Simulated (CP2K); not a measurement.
# AlH2O (SMILES [O][AlH2]): PM6

Aim: the vertical doublet–quartet gap of AlH2O at PM6, from 2 runs. 

The calculation is run with CP2K 2026.2.

5 further runs of the same task are left out: 3 that didn't finish, 2 set aside as unsound or not needed.

## Step 1: The molecule

The species is AlH2O (4 atoms), meant as a doublet with charge 0. As SMILES, `[O][AlH2]`. Geometry: relaxed at PBE0-D4/def2-TZVP.

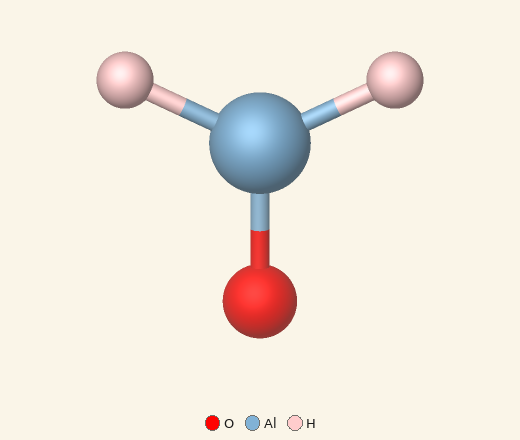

The structure, seen from a chosen angle (oxygen red, aluminium light blue, hydrogen pink).

## Step 2: A single-point energy at PM6

The input, run.inp:

```
&GLOBAL
 PROJECT_NAME run
 RUN_TYPE ENERGY
 PRINT_LEVEL MEDIUM
&END GLOBAL
&FORCE_EVAL
 METHOD Quickstep
 &DFT
  CHARGE 0
  MULTIPLICITY 2
  LSD T
  ! Quickstep
  &QS
   METHOD PM6
   EPS_DEFAULT 1.0E-10
   &SE
    &COULOMB
     CUTOFF [angstrom] 50
     RC_RANGE [angstrom] 0
    &END COULOMB
    &EXCHANGE
     CUTOFF [angstrom] 50
     RC_RANGE [angstrom] 0
    &END EXCHANGE
   &END SE
  &END QS
  &POISSON
   PERIODIC NONE
   POISSON_SOLVER ANALYTIC
  &END POISSON
  ! self-consistent field
  &SCF
   SCF_GUESS ATOMIC
   EPS_SCF 1.0E-06
   MAX_SCF 30
   &OT ON
    MINIMIZER CG
    PRECONDITIONER FULL_ALL
   &END OT
   &OUTER_SCF
    EPS_SCF 1.0E-06
    MAX_SCF 8
   &END OUTER_SCF
  &END SCF
  ! extra output
  &PRINT
   &MOMENTS
    PERIODIC F
    REFERENCE COM
    MAX_MOMENT 1
   &END MOMENTS
   &MO_CUBES
    NLUMO 1
    NHOMO -1
    WRITE_CUBE F
   &END MO_CUBES
   &HIRSHFELD OFF
   &END HIRSHFELD
  &END PRINT
 &END DFT
 &SUBSYS
  &CELL
   ABC [angstrom] 12.3 12 12.5
   PERIODIC NONE
  &END CELL
  &COORD
   O      0.062600    -0.856300     1.401400
   Al     0.011300     0.029900    -0.080400
   H     -1.149600    -0.360800    -1.076000
   H      1.131100     1.126800    -0.265300
  &END COORD
  &TOPOLOGY
   &CENTER_COORDINATES
   &END CENTER_COORDINATES
  &END TOPOLOGY
 &END SUBSYS
&END FORCE_EVAL
```

Started as:

```bash
$ OMP_NUM_THREADS=1 cp2k.psmp -i run.inp > run.out 2>&1
```

The program printed:

```text
CP2K| version string:                                       CP2K version 2026.2
[...]
 GLOBAL| Method name                                                        CP2K
[...]
 GLOBAL| Run type                                                         ENERGY
[...]
                             - Atoms:                                          4
[...]
                             - Spherical basis functions:                     15
[...]
 Number of electrons:                                                          6
[...]
     1 OT CG       0.15E+00    0.0     0.17096020       -12.3025395285 -1.23E+01
[...]
    16 OT CG       0.89E+00    0.0     0.00000062       -13.4572200700 -1.75E-10
  *** SCF run converged in    16 steps ***
  Core-core repulsion energy [eV]:                            224.97709731096825
  Core Hamiltonian energy [eV]:                              -600.50877638239785
  Two-electron integral energy [eV]:                           18.68419621090719
  Electronic energy [eV]:                                    -591.16667827694425
  Total energy [eV]:                                         -366.18958096597595
  Atomic reference energy [eV]:                               368.23160661279377
  Heat of formation [kcal/mol]:                                47.09023383335614
[...]
 SE_DIPOLE| Moment [Debye]          0.04676671      -0.81125673       1.35684951
 SE_DIPOLE| Derivative [a.u.]       0.00000000       0.00000000       0.00000000
 *** WARNING in qs_scf_post_se.F:140 :: Printing of MO cube files not ***
 *** implemented for Semi-Empirical method.                           ***
 ENERGY| Total FORCE_EVAL ( QS ) energy [hartree]            -13.457220069965183
[...]
```

Wall time 0.86 s (1 thread of Arm Neoverse V2, shared host).

## Step 3: The quartet

The input, calc.inp:

```
&GLOBAL
 PROJECT calc
 RUN_TYPE ENERGY
 PRINT_LEVEL MEDIUM
&END GLOBAL

&FORCE_EVAL
 METHOD QS
 &DFT
  CHARGE 0
  MULTIPLICITY 4
  UKS T
  &QS
   METHOD PM6
   EPS_DEFAULT 1.0E-10
   &SE
    &COULOMB
     CUTOFF [angstrom] 50
     RC_RANGE [angstrom] 0
    &END COULOMB
    &EXCHANGE
     CUTOFF [angstrom] 50
     RC_RANGE [angstrom] 0
    &END EXCHANGE
   &END SE
  &END QS
  &POISSON
   PERIODIC NONE
   POISSON_SOLVER ANALYTIC
  &END POISSON
  &SCF
   SCF_GUESS ATOMIC
   EPS_SCF 1.0E-06
   MAX_SCF 30
   &OT ON
    MINIMIZER CG
    PRECONDITIONER FULL_ALL
   &END OT
   &OUTER_SCF
    EPS_SCF 1.0E-06
    MAX_SCF 8
   &END OUTER_SCF
  &END SCF
  &PRINT
   &MOMENTS
    PERIODIC F
    REFERENCE COM
    MAX_MOMENT 1
   &END MOMENTS
   &MO_CUBES
    NLUMO 1
    NHOMO -1
    WRITE_CUBE F
   &END MO_CUBES
   &HIRSHFELD OFF
   &END HIRSHFELD
  &END PRINT
 &END DFT
 &SUBSYS
  &CELL
   ABC [angstrom] 12.3 12 12.5
   PERIODIC NONE
  &END CELL
  &COORD
   O      0.062600    -0.856300     1.401400
   Al     0.011300     0.029900    -0.080400
   H     -1.149600    -0.360800    -1.076000
   H      1.131100     1.126800    -0.265300
  &END COORD
  &TOPOLOGY
   &CENTER_COORDINATES
   &END CENTER_COORDINATES
  &END TOPOLOGY
 &END SUBSYS
&END FORCE_EVAL
```

Started as:

```bash
$ OMP_NUM_THREADS=1 cp2k.psmp -i calc.inp -o calc.out
```

The program printed:

```text
CP2K| version string:                                       CP2K version 2026.2
[...]
 GLOBAL| Method name                                                        CP2K
[...]
 GLOBAL| Run type                                                         ENERGY
[...]
                             - Atoms:                                          4
[...]
                             - Spherical basis functions:                     15
[...]
 Number of electrons:                                                          7
[...]
     1 OT CG       0.15E+00    0.0     0.15351284       -12.1213734395 -1.21E+01
[...]
     3 OT CG       0.17E+01    0.0     0.00000050       -13.2817521242 -1.58E-10
  *** SCF run converged in     3 steps ***
  Core-core repulsion energy [eV]:                            224.97709731096825
  Core Hamiltonian energy [eV]:                              -567.02294339077628
  Two-electron integral energy [eV]:                          -38.73801851732778
  Electronic energy [eV]:                                    -586.39195264944010
  Total energy [eV]:                                         -361.41485533847191
  Atomic reference energy [eV]:                               368.23160661279377
  Heat of formation [kcal/mol]:                               157.19803127442825
[...]
 SE_DIPOLE| Moment [Debye]         -0.09846321       1.70865497      -2.85810450
 SE_DIPOLE| Derivative [a.u.]       0.00000000       0.00000000       0.00000000
 *** WARNING in qs_scf_post_se.F:140 :: Printing of MO cube files not ***
 *** implemented for Semi-Empirical method.                           ***
 ENERGY| Total FORCE_EVAL ( QS ) energy [hartree]            -13.281752124171840
[...]
```

It took 0.7 s on 1 thread of Arm Neoverse V2, shared host.

## Step 4: Outcome

At PM6:

| quantity | value |
| --- | --- |
| doublet: total energy | -13.45722 Eh |
| doublet: dipole moment | 1.58 D |
| doublet: heat of formation | 47.1 kcal/mol |
| quartet: total energy | -13.28175 Eh |
| quartet: dipole moment | 3.33 D |
| quartet: heat of formation | 157.2 kcal/mol |
| vertical energy of the quartet above the doublet | 4.775 eV |

At this shape the quartet lies 4.77 eV (110 kcal/mol) above the doublet.
